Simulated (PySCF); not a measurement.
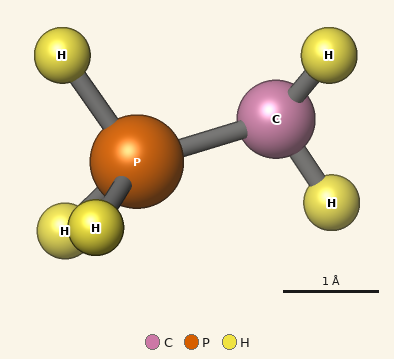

The starting structure (ball-and-stick view, seen at a tilt).

## Run report: CH$_{5}$P, geometry relaxation

The run: geometry relaxation of CH$_{5}$P, SMILES C=[PH3]. Method and program: PBE0-D3(BJ)/ma-def2-SVP geometry optimisation, gas phase (PySCF 2.14.0).

**Output**
```
step   0  E = -382.05611314  max force = 0.016470
step   1  E = -382.06055319  max force = 0.004235
step   2  E = -382.06094105  max force = 0.002973
step   3  E = -382.06113383  max force = 0.000937
step   4  E = -382.06115364  max force = 0.000332
step   5  E = -382.06115561  max force = 0.000025
optimisation converged
```

**Trajectory as extended XYZ (Å, eV, eV/Å), 6 frames, from step=0 to step=5**
```
7
Properties=species:S:1:pos:R:3:forces:R:3 step=0 energy=-10396.27638
C     1.1035   -0.0584   -0.3002   -0.0973  -0.1311   0.5543
P    -0.5495    0.0557    0.0442    0.2162   0.0893  -0.4564
H     1.6722    0.6517    0.2966    0.3587   0.3385   0.0376
H     1.4597   -1.0763   -0.1557    0.2671  -0.3854  -0.1520
H    -1.4076   -0.1336    1.1682   -0.0092  -0.1743   0.6706
H    -1.0082    1.3153   -0.2830   -0.2782   0.8469  -0.1396
H    -1.2633   -0.7446   -0.8243   -0.4573  -0.5840  -0.5144
7
Properties=species:S:1:pos:R:3:forces:R:3 step=1 energy=-10396.39720
C     1.1051   -0.0836   -0.2047   -0.2177  -0.0160   0.1521
P    -0.5643    0.0753   -0.0236   -0.1174  -0.0226   0.1465
H     1.6887    0.6618    0.3429    0.0861   0.0710  -0.0612
H     1.4701   -1.1112   -0.1207    0.0706  -0.0494  -0.0923
H    -1.3702   -0.1406    1.1811    0.0540   0.0464  -0.2014
H    -1.0250    1.3844   -0.3283    0.0504  -0.1102   0.0025
H    -1.2933   -0.7778   -0.8952    0.0740   0.0807   0.0538
7
Properties=species:S:1:pos:R:3:forces:R:3 step=2 energy=-10396.40775
C     1.0963   -0.0881   -0.1892   -0.0554  -0.0317   0.1529
P    -0.5688    0.0730   -0.0086   -0.0300   0.0027  -0.0016
H     1.7012    0.6681    0.3212    0.0197   0.0210  -0.0604
H     1.4794   -1.1124   -0.1421    0.0174   0.0053  -0.0640
H    -1.3894   -0.1342    1.1773    0.0159   0.0126  -0.0521
H    -1.0176    1.3813   -0.3216    0.0126  -0.0435   0.0020
H    -1.2881   -0.7781   -0.8857    0.0199   0.0336   0.0233
7
Properties=species:S:1:pos:R:3:forces:R:3 step=3 energy=-10396.41300
C     1.0882   -0.0988   -0.1578    0.0135  -0.0144   0.0482
P    -0.5718    0.0727    0.0009    0.0128   0.0062  -0.0273
H     1.7130    0.6726    0.2990    0.0118   0.0220  -0.0077
H     1.4851   -1.1167   -0.1633    0.0056  -0.0185  -0.0179
H    -1.4074   -0.1239    1.1731   -0.0046  -0.0048   0.0215
H    -1.0071    1.3811   -0.3198   -0.0165   0.0202  -0.0049
H    -1.2843   -0.7766   -0.8795   -0.0225  -0.0107  -0.0119
7
Properties=species:S:1:pos:R:3:forces:R:3 step=4 energy=-10396.41353
C     1.0873   -0.1042   -0.1463    0.0171  -0.0045   0.0158
P    -0.5718    0.0742    0.0010    0.0002   0.0018  -0.0125
H     1.7176    0.6721    0.2946   -0.0004   0.0020  -0.0039
H     1.4851   -1.1218   -0.1670   -0.0020  -0.0013  -0.0045
H    -1.4101   -0.1187    1.1723   -0.0015  -0.0021   0.0112
H    -1.0047    1.3837   -0.3222   -0.0047   0.0084  -0.0019
H    -1.2868   -0.7745   -0.8795   -0.0087  -0.0044  -0.0043
7
Properties=species:S:1:pos:R:3:forces:R:3 step=5 energy=-10396.41359
C     1.0871   -0.1074   -0.1428    0.0004  -0.0004  -0.0002
P    -0.5717    0.0754    0.0009    0.0004   0.0004  -0.0005
H     1.7199    0.6698    0.2922    0.0008   0.0005   0.0000
H     1.4833   -1.1253   -0.1686   -0.0006  -0.0011  -0.0001
H    -1.4097   -0.1149    1.1734    0.0001   0.0000   0.0009
H    -1.0026    1.3858   -0.3233    0.0003   0.0008  -0.0003
H    -1.2894   -0.7727   -0.8786   -0.0013  -0.0002   0.0002
```

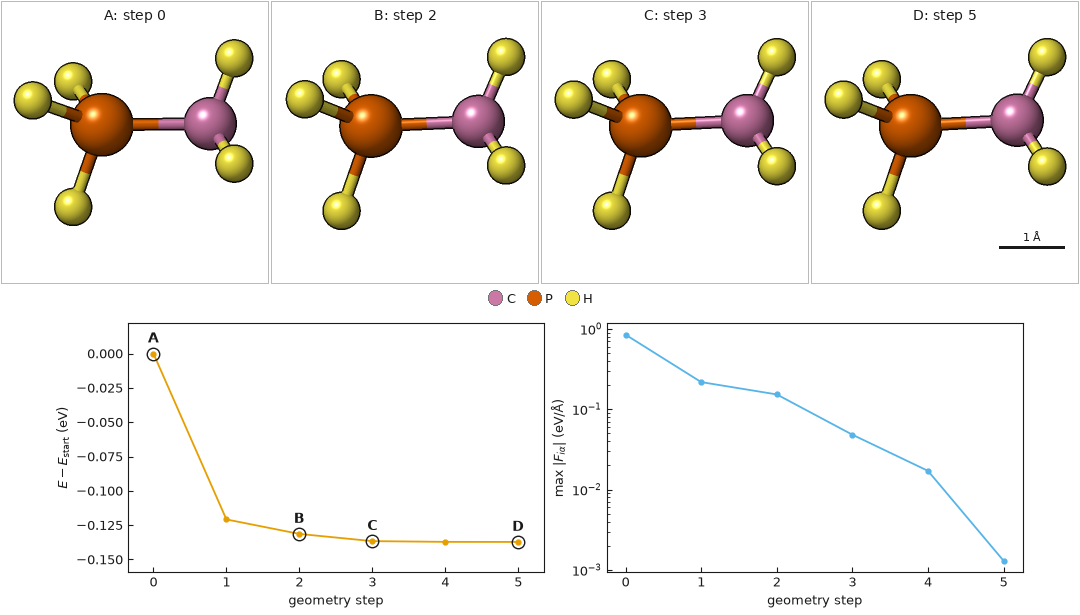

Frames of the relaxation (ball-and-stick view, seen at a tilt) above the curves, on which the letters mark them (steps are counted from 0).

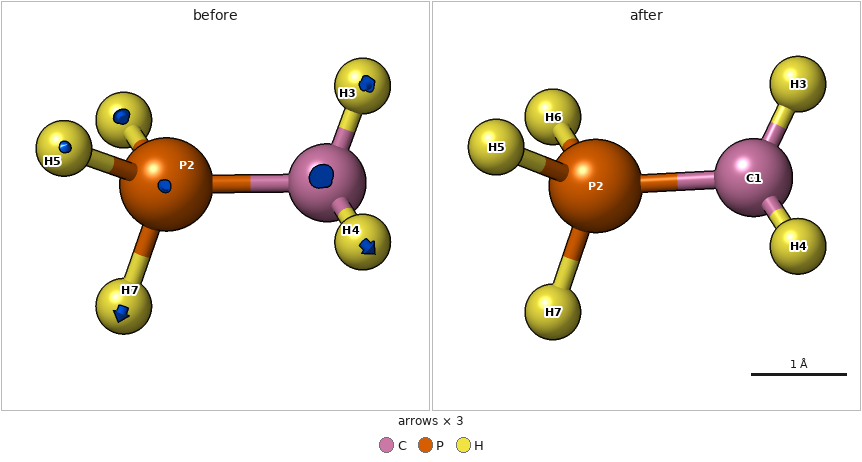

Before (left) and after (right) the relaxation, at one scale (ball-and-stick view, seen at a tilt). The blue arrows give the displacements, magnified 3 times. After 5 geometry steps the energy has fallen by 0.137 eV. The largest force component goes from 0.85 to 0.0013 eV/Å. C1 moves most after the best rigid fit: 0.14 Å. Largest moves by element: C 0.14 Å, H 0.07 Å, P 0.04 Å. Among the contacts that change: P2–H6 1.380 → 1.417 Å, P2–H5 1.427 → 1.454 Å, C1–P2 1.692 → 1.675 Å, C1–H3 1.088 → 1.093 Å. Among the angles that change: C1–P2–H5 137.6° → 128.7°, P2–C1–H4 110.8° → 117.6°, P2–C1–H3 110.8° → 117.5°. (Atoms are counted from 1 in the order of the input.)

The run was set up as follows.

**The input**
```
{"job": {"xc": "PBE0", "basis": "ma-def2-SVP", "d3": "d3bj", "grid": 1, "kind": "geom"}, "charge": 0, "multiplicity": 1}
C      1.103499    -0.058413    -0.300208
P     -0.549552     0.055691     0.044207
H      1.672150     0.651728     0.296641
H      1.459709    -1.076327    -0.155696
H     -1.407601    -0.133599     1.168146
H     -1.008235     1.315302    -0.282971
H     -1.263303    -0.744573    -0.824274
```

The first line tells a small driver script what to run in PySCF; the rest is the geometry in Å.

Launched with:
```bash
OMP_NUM_THREADS=1 python <driver script> task.json out
```

**Results in brief**

- outcome: converged
- total energy: −382.061156 hartree
- dipole moment: 2.47 D
- point group: Cs
- hardware: 1 CPU thread, shared host
- wall time: 8 s
- peak memory: 0.29 GiB

Hardware used: one thread of Arm Neoverse N1. The machine was shared with other jobs.
